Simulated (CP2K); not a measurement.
# PM6 run of BGeH3Cl2 (SMILES Cl[B](Cl)[GeH3])

Aim: the vertical singlet–triplet gap of BGeH3Cl2 at PM6, from 2 runs. 

The calculation is run with CP2K 2026.2.

3 further runs of the same task are left out: 3 set aside as unsound or not needed.

**1. Starting point**

BGeH3Cl2 has 7 atoms, charge 0, and is taken as a singlet. SMILES: `Cl[B](Cl)[GeH3]`. The coordinates come from a PBE0-D4/def2-TZVP relaxation.

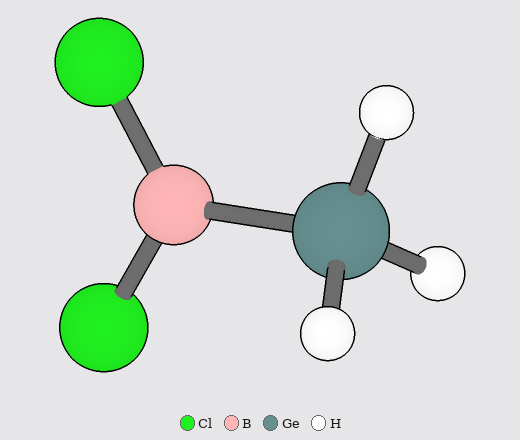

The structure, seen from a chosen angle (chlorine green, boron pink, germanium teal, hydrogen white).

**2. The energy at PM6**

calc.inp reads:

```
&GLOBAL
    PROJECT_NAME calc
    RUN_TYPE ENERGY
    PRINT_LEVEL MEDIUM
&END GLOBAL

&FORCE_EVAL
    METHOD QUICKSTEP
    &DFT
        CHARGE 0
        MULTIPLICITY 1
        &QS
            METHOD PM6
            EPS_DEFAULT 1.0E-10
            &SE
                &COULOMB
                    CUTOFF [angstrom] 50
                    RC_RANGE [angstrom] 0
                &END COULOMB
                &EXCHANGE
                    CUTOFF [angstrom] 50
                    RC_RANGE [angstrom] 0
                &END EXCHANGE
            &END SE
        &END QS
        &POISSON
            PERIODIC NONE
            POISSON_SOLVER ANALYTIC
        &END POISSON
        &SCF
            SCF_GUESS ATOMIC
            EPS_SCF 1.0E-07
            MAX_SCF 150
            ADDED_MOS 4
            &DIAGONALIZATION
                ALGORITHM STANDARD
            &END DIAGONALIZATION
            &MIXING
                METHOD DIRECT_P_MIXING
                ALPHA 0.4
            &END MIXING
        &END SCF
        ! extra output
        &PRINT
            &MOMENTS
                PERIODIC F
                REFERENCE COM
                MAX_MOMENT 1
            &END MOMENTS
            &MO ON
                ENERGIES T
                OCCUPATION_NUMBERS T
                NDIGITS 6
                &EACH
                    QS_SCF 0
                &END EACH
                ADD_LAST NUMERIC
            &END MO
            &HIRSHFELD OFF
            &END HIRSHFELD
        &END PRINT
    &END DFT
    &SUBSYS
        &CELL
            ABC [angstrom] 19 19.9 19.1
            PERIODIC NONE
        &END CELL
        &COORD
            Cl    11.007800     8.777450    11.088500
            B      9.464700     9.183750    10.391300
            Cl     8.175900     8.013850    10.484500
            Ge     9.135200    11.004150     9.467600
            H      8.702100    10.766250     8.011500
            H      7.992200    11.739950    10.186500
            H     10.391600    11.886150     9.483100
        &END COORD
    &END SUBSYS
&END FORCE_EVAL
```

Launch:

```sh
OMP_NUM_THREADS=1 cp2k.psmp -i calc.inp -o calc.out
```

What it wrote (excerpt; [...] marks lines left out):

```text
CP2K| version string:                                       CP2K version 2026.2
[...]
 GLOBAL| Method name                                                        CP2K
[...]
 GLOBAL| Run type                                                         ENERGY
[...]
                             - Atoms:                                          7
[...]
                             - Spherical basis functions:                     29
[...]
 Number of electrons:                                                         24
[...]
     1 P_Mix/Diag. 0.40E+00    0.0     0.79371757       -22.0526462346 -2.21E+01
[...]
    19 DIIS/Diag.  0.39E-07    0.0     0.00000007       -25.2904700349 -1.07E-13
  *** SCF run converged in    19 steps ***
  Core-core repulsion energy [eV]:                           1059.43292238146978
  Core Hamiltonian energy [eV]:                             -1063.05617503185454
  Two-electron integral energy [eV]:                        -1369.13087076362240
  Electronic energy [eV]:                                   -1747.62161041366585
  Total energy [eV]:                                         -688.18868803219607
  Atomic reference energy [eV]:                               684.82682420579920
  Heat of formation [kcal/mol]:                               -77.52642771536061
[...]
 SE_DIPOLE| Moment [Debye]          0.20319615      -0.90409169       0.47057150
 SE_DIPOLE| Derivative [a.u.]       0.00000000       0.00000000       0.00000000
 ENERGY| Total FORCE_EVAL ( QS ) energy [hartree]            -25.290470034892557
[...]
```

Run time: 0.28 s. Hardware: 1 thread of Arm Neoverse V1, shared host.

**3. The triplet at the same level**

molecule.inp reads:

```
&GLOBAL
 PROJECT molecule
 RUN_TYPE ENERGY
 PRINT_LEVEL MEDIUM
&END GLOBAL
&FORCE_EVAL
 METHOD QUICKSTEP
 &DFT
  MULTIPLICITY 3
  UKS T
  &QS
   METHOD PM6
   EPS_DEFAULT 1.0E-10
   &SE
    &COULOMB
     CUTOFF [angstrom] 50
     RC_RANGE [angstrom] 0
    &END COULOMB
    &EXCHANGE
     CUTOFF [angstrom] 50
     RC_RANGE [angstrom] 0
    &END EXCHANGE
   &END SE
  &END QS
  &POISSON
   PERIODIC NONE
   POISSON_SOLVER ANALYTIC
  &END POISSON
  &SCF
   SCF_GUESS ATOMIC
   EPS_SCF 1.0E-07
   MAX_SCF 150
   ADDED_MOS 4
   &DIAGONALIZATION
    ALGORITHM STANDARD
   &END DIAGONALIZATION
   &MIXING
    METHOD DIRECT_P_MIXING
    ALPHA 0.4
   &END MIXING
  &END SCF
  &PRINT
   &MOMENTS
    PERIODIC F
    REFERENCE COM
    MAX_MOMENT 1
   &END MOMENTS
   &MO ON
    ENERGIES T
    OCCUPATION_NUMBERS T
    NDIGITS 6
    &EACH
     QS_SCF 0
    &END EACH
    ADD_LAST NUMERIC
   &END MO
   &HIRSHFELD OFF
   &END HIRSHFELD
  &END PRINT
 &END DFT
 &SUBSYS
  &CELL
   ABC 19 19.9 19.1
   PERIODIC NONE
  &END CELL
  &COORD
   Cl    11.007800     8.777450    11.088500
   B      9.464700     9.183750    10.391300
   Cl     8.175900     8.013850    10.484500
   Ge     9.135200    11.004150     9.467600
   H      8.702100    10.766250     8.011500
   H      7.992200    11.739950    10.186500
   H     10.391600    11.886150     9.483100
  &END COORD
 &END SUBSYS
&END FORCE_EVAL
```

Launch:

```sh
OMP_NUM_THREADS=1 cp2k.psmp -i molecule.inp -o molecule.out
```

What it wrote (excerpt; [...] marks lines left out):

```text
CP2K| version string:                                       CP2K version 2026.2
[...]
 GLOBAL| Method name                                                        CP2K
[...]
 GLOBAL| Run type                                                         ENERGY
[...]
                             - Atoms:                                          7
[...]
                             - Spherical basis functions:                     29
[...]
 Number of electrons:                                                         13
[...]
     1 P_Mix/Diag. 0.40E+00    0.0     0.62297454       -22.0526462346 -2.21E+01
[...]
    27 DIIS/Diag.  0.17E-06    0.0     0.00000009       -25.1891125489 -1.02E-12
  *** SCF run converged in    27 steps ***
  Core-core repulsion energy [eV]:                           1059.43292238146978
  Core Hamiltonian energy [eV]:                             -1057.66595635157796
  Two-electron integral energy [eV]:                        -1374.39515320684177
  Electronic energy [eV]:                                   -1744.86353295499885
  Total energy [eV]:                                         -685.43061057352918
  Atomic reference energy [eV]:                               684.82682420579920
  Heat of formation [kcal/mol]:                               -13.92364551645334
[...]
 SE_DIPOLE| Moment [Debye]          0.34627508      -1.57105102       0.81562812
 SE_DIPOLE| Derivative [a.u.]       0.00000000       0.00000000       0.00000000
 ENERGY| Total FORCE_EVAL ( QS ) energy [hartree]            -25.189112548878395
[...]
```

Run time: 0.32 s. Hardware: 1 thread of Arm Neoverse V1, shared host.

**4. What came out**

Level: PM6.

| quantity | value |
| --- | --- |
| singlet: total energy | -25.29047 Eh |
| singlet: dipole moment | 1.04 D |
| singlet: HOMO energy | -10.11 eV |
| singlet: LUMO energy | -1.48 eV |
| singlet: HOMO–LUMO gap | 8.63 eV |
| singlet: heat of formation | -77.5 kcal/mol |
| triplet: total energy | -25.18911 Eh |
| triplet: dipole moment | 1.80 D |
| triplet: HOMO energy (highest over α and β) | -7.41 eV |
| triplet: LUMO energy (lowest over α and β) | -4.29 eV |
| triplet: heat of formation | -13.9 kcal/mol |
| vertical energy of the triplet above the singlet | 2.758 eV |

What this shows: At this shape the triplet lies 2.76 eV (266 kJ/mol) above the singlet.
